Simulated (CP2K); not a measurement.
# GeCl2 (SMILES Cl[Ge]Cl): revPBE-D3(BJ)/TZV2P-MOLOPT-PBE-GTH (core potential)

What is the vertical ionisation energy of GeCl2 at revPBE-D3(BJ)/TZV2P-MOLOPT-PBE-GTH (core potential)? 

The calculation is run with CP2K 2026.2.

1 further run of the same task is left out (set aside as unsound or not needed).

### 1 The molecule

The species is GeCl2 (3 atoms), meant as a singlet with charge 0. As SMILES, `Cl[Ge]Cl`. Geometry: relaxed at PBE0-D4/def2-TZVP.

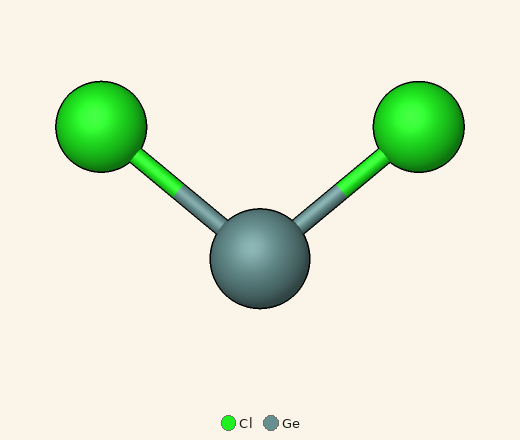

Viewed from a chosen angle; chlorine green, germanium teal.

### 2 The energy at revPBE-D3(BJ)/TZV2P-MOLOPT-PBE-GTH (core potential)

molecule.inp reads:

```
&GLOBAL
   PROJECT molecule
   RUN_TYPE ENERGY
   PRINT_LEVEL MEDIUM
&END GLOBAL

&FORCE_EVAL
   METHOD QS
   &DFT
      BASIS_SET_FILE_NAME BASIS_MOLOPT_UZH
      POTENTIAL_FILE_NAME POTENTIAL_UZH
      &QS
         METHOD GPW
         EPS_DEFAULT 1.0E-10
      &END QS
      &MGRID
         CUTOFF 400
         REL_CUTOFF 50
         NGRIDS 4
      &END MGRID
      &POISSON
         PERIODIC NONE
         POISSON_SOLVER MULTIPOLE
      &END POISSON
      &SCF
         SCF_GUESS ATOMIC
         EPS_SCF 1.0E-06
         MAX_SCF 40
         &OT
            MINIMIZER DIIS
            PRECONDITIONER FULL_SINGLE_INVERSE
         &END OT
         &OUTER_SCF
            EPS_SCF 1.0E-06
            MAX_SCF 5
         &END OUTER_SCF
      &END SCF
      &XC
         &XC_FUNCTIONAL
            &PBE
               PARAMETRIZATION REVPBE
            &END PBE
         &END XC_FUNCTIONAL
         &VDW_POTENTIAL
            POTENTIAL_TYPE PAIR_POTENTIAL
            &PAIR_POTENTIAL
               TYPE DFTD3(BJ)
               PARAMETER_FILE_NAME dftd3.dat
               REFERENCE_FUNCTIONAL revPBE
               R_CUTOFF 15
            &END PAIR_POTENTIAL
         &END VDW_POTENTIAL
      &END XC
      &PRINT
         &MOMENTS
            PERIODIC F
            REFERENCE COM
            MAX_MOMENT 1
         &END MOMENTS
         &MO_CUBES
            NLUMO 3
            NHOMO -1
            WRITE_CUBE F
         &END MO_CUBES
         &HIRSHFELD OFF
         &END HIRSHFELD
      &END PRINT
   &END DFT
   &SUBSYS
      &CELL
         ABC 7.9 10.3 8.3
         PERIODIC NONE
      &END CELL
      &COORD
         UNIT bohr
         Cl    -0.1236259    -3.1779146     0.7988628
         Ge    -0.7959715     0.1269329    -1.5722899
         Cl     0.9195974     3.0509628     0.7734082
      &END COORD
      &TOPOLOGY
         &CENTER_COORDINATES
         &END CENTER_COORDINATES
      &END TOPOLOGY
      &KIND Cl
         BASIS_SET TZV2P-MOLOPT-PBE-GTH-q7
         POTENTIAL GTH-PBE-q7
      &END KIND
      &KIND Ge
         BASIS_SET TZV2P-MOLOPT-PBE-GTH-q4
         POTENTIAL GTH-PBE-q4
      &END KIND
   &END SUBSYS
&END FORCE_EVAL
```

Launch:

```
$ OMP_NUM_THREADS=1 cp2k.psmp molecule.inp > molecule.out
```

Output, shortened:

```text
CP2K| version string:                                       CP2K version 2026.2
[...]
 GLOBAL| Method name                                                        CP2K
[...]
 GLOBAL| Run type                                                         ENERGY
[...]
 DFT| Spin restricted Kohn-Sham (RKS) calculation                            RKS
 DFT| Multiplicity                                                             1
[...]
 DFT| Charge                                                                   0
[...]
 FUNCTIONAL| PBE:
[...]
 QS| Method:                                                                 GPW
[...]
 QS| Density cutoff [a.u.]:                                                200.0
[...]
 QS| Relative density cutoff [a.u.]:                                        25.0
[...]
                             - Atoms:                                          3
[...]
                             - Spherical basis functions:                     87
[...]
 Number of electrons:                                                         18
[...]
     1 OT DIIS     0.80E-01    5.0     0.15006446       -32.9275675929 -3.29E+01
[...]
    23 OT DIIS     0.80E-01    2.0     0.00000071       -33.9833442136 -1.92E-10
  *** SCF run converged in    23 steps ***
[...]
  Overlap energy of the core charge distribution:               0.00000001668722
  Self energy of the core charge distribution:                -75.75486223644886
  Core Hamiltonian energy:                                     17.33305752327628
  Hartree energy:                                              31.41334926920596
  Exchange-correlation energy:                                 -6.96771429620999
  Dispersion energy:                                           -0.00717449011571
  Total energy:                                               -33.98334421360510
[...]
                     Mulliken Population Analysis
 #  Atom  Element  Kind  Atomic population                           Net charge
       1     Cl       1          7.290936                             -0.290936
       2     Ge       2          3.417623                              0.582377
       3     Cl       1          7.291442                             -0.291442
 # Total charge                             18.000000                 -0.000000
[...]
  Dipole moment [Debye]
    X= -0.8936100E+00 Y=  0.1424271E+00 Z= -0.1751064E+01  Total=      1.9710531
[...]
 HOMO - LUMO gap [eV] :    3.311569
 ENERGY| Total FORCE_EVAL ( QS ) energy [hartree]            -33.983344213605100
[...]
```

Wall time 69 s (1 thread of Intel Xeon at 2.70GHz, shared host); peak memory 0.61 GiB.

### 3 The doublet cation

mol.inp reads:

```
&FORCE_EVAL
    METHOD QUICKSTEP
    &DFT
        BASIS_SET_FILE_NAME BASIS_MOLOPT_UZH
        POTENTIAL_FILE_NAME POTENTIAL_UZH
        CHARGE 1
        MULTIPLICITY 2
        SPIN_POLARIZED T
        &QS
            METHOD GPW
            EPS_DEFAULT 1.0E-10
        &END QS
        &MGRID
            CUTOFF 400
            REL_CUTOFF 50
            NGRIDS 4
        &END MGRID
        &POISSON
            PERIODIC NONE
            POISSON_SOLVER MULTIPOLE
        &END POISSON
        &SCF
            SCF_GUESS ATOMIC
            EPS_SCF 1.0E-05
            MAX_SCF 40
            &OT ON
                MINIMIZER DIIS
                PRECONDITIONER FULL_ALL
            &END OT
            &OUTER_SCF
                EPS_SCF 1.0E-05
                MAX_SCF 2
            &END OUTER_SCF
        &END SCF
        &XC
            &XC_FUNCTIONAL
                &PBE
                    PARAMETRIZATION REVPBE
                &END PBE
            &END XC_FUNCTIONAL
            &VDW_POTENTIAL
                POTENTIAL_TYPE PAIR_POTENTIAL
                &PAIR_POTENTIAL
                    TYPE DFTD3(BJ)
                    PARAMETER_FILE_NAME dftd3.dat
                    REFERENCE_FUNCTIONAL revPBE
                    R_CUTOFF 15
                &END PAIR_POTENTIAL
            &END VDW_POTENTIAL
        &END XC
        &PRINT
            &MOMENTS
                PERIODIC F
                REFERENCE COM
                MAX_MOMENT 1
            &END MOMENTS
            &MO_CUBES
                NLUMO 2
                NHOMO -1
                WRITE_CUBE F
            &END MO_CUBES
            &HIRSHFELD OFF
            &END HIRSHFELD
        &END PRINT
    &END DFT
    &SUBSYS
        &CELL
            ABC [angstrom] 7.9 10.3 8.3
            PERIODIC NONE
        &END CELL
        &COORD
            Cl     3.851870     3.501910     4.777380
            Ge     3.496080     5.250760     3.522620
            Cl     4.403920     6.798090     4.763910
        &END COORD
        &KIND Cl
            BASIS_SET TZV2P-MOLOPT-PBE-GTH-q7
            POTENTIAL GTH-PBE-q7
        &END KIND
        &KIND Ge
            BASIS_SET TZV2P-MOLOPT-PBE-GTH-q4
            POTENTIAL GTH-PBE-q4
        &END KIND
    &END SUBSYS
&END FORCE_EVAL
&GLOBAL
    PROJECT_NAME mol
    RUN_TYPE ENERGY
    PRINT_LEVEL MEDIUM
&END GLOBAL
```

Launch:

```
$ OMP_NUM_THREADS=1 cp2k.psmp -i mol.inp -o mol.out
```

Output, shortened:

```text
CP2K| version string:                                       CP2K version 2026.2
[...]
 GLOBAL| Method name                                                        CP2K
[...]
 GLOBAL| Run type                                                         ENERGY
[...]
 DFT| Spin unrestricted (spin-polarized) Kohn-Sham calculation               UKS
 DFT| Multiplicity                                                             2
[...]
 DFT| Charge                                                                   1
[...]
 FUNCTIONAL| PBE:
[...]
 QS| Method:                                                                 GPW
[...]
 QS| Density cutoff [a.u.]:                                                200.0
[...]
 QS| Relative density cutoff [a.u.]:                                        25.0
[...]
                             - Atoms:                                          3
[...]
                             - Spherical basis functions:                     87
[...]
 Number of electrons:                                                          9
[...]
     1 OT DIIS     0.15E+00    4.2     0.08070321       -32.4431643838 -3.24E+01
[...]
    14 OT DIIS     0.15E+00    7.4     0.00000578       -33.6131479650 -4.41E-08
  *** SCF run converged in    14 steps ***
[...]
  Overlap energy of the core charge distribution:               0.00000001668720
  Self energy of the core charge distribution:                -75.75486223644886
  Core Hamiltonian energy:                                     16.98787706130672
  Hartree energy:                                              31.81660070100389
  Exchange-correlation energy:                                 -6.65558901751194
  Dispersion energy:                                           -0.00717449004942
  Total energy:                                               -33.61314796501240
[...]
                     Mulliken Population Analysis
 #  Atom  Element  Kind  Atomic population (alpha,beta) Net charge  Spin moment
       1     Cl       1         3.649732     3.325325     0.024943     0.324407
       2     Ge       2         1.700097     1.347636     0.952268     0.352461
       3     Cl       1         3.650171     3.327039     0.022790     0.323132
 # Total charge and spin        9.000000     8.000000     1.000000     1.000000
[...]
 HOMO - LUMO gap [eV] :    0.532116
 ENERGY| Total FORCE_EVAL ( QS ) energy [hartree]            -33.613147965012402
[...]
```

Wall time 4.5 min (1 thread of Intel Xeon at 2.70GHz, shared host); peak memory 0.75 GiB.

### 4 Outcome

Level: revPBE-D3(BJ)/TZV2P-MOLOPT-PBE-GTH (core potential).

| quantity | value |
| --- | --- |
| singlet GeCl2: total energy | -33.98334 Eh |
| singlet GeCl2: dipole moment | 1.97 D |
| singlet GeCl2: HOMO energy | -6.95 eV |
| singlet GeCl2: LUMO energy | -3.64 eV |
| singlet GeCl2: HOMO–LUMO gap | 3.31 eV |
| singlet GeCl2: dispersion energy | -18.84 kJ/mol |
| doublet cation: total energy | -33.61315 Eh |
| doublet cation: HOMO energy (highest over α and β) | -13.71 eV |
| doublet cation: LUMO energy (lowest over α and β) | -13.18 eV |
| doublet cation: dispersion energy | -18.84 kJ/mol |
| doublet cation: ⟨S²⟩ | 0.755 |
| vertical ionisation energy (to the doublet cation) | 10.074 eV |

In words: The vertical ionisation energy comes to 10.07 eV (972 kJ/mol). −ε(HOMO) before ionisation, 6.95 eV, is 3.12 eV below this ionisation energy.
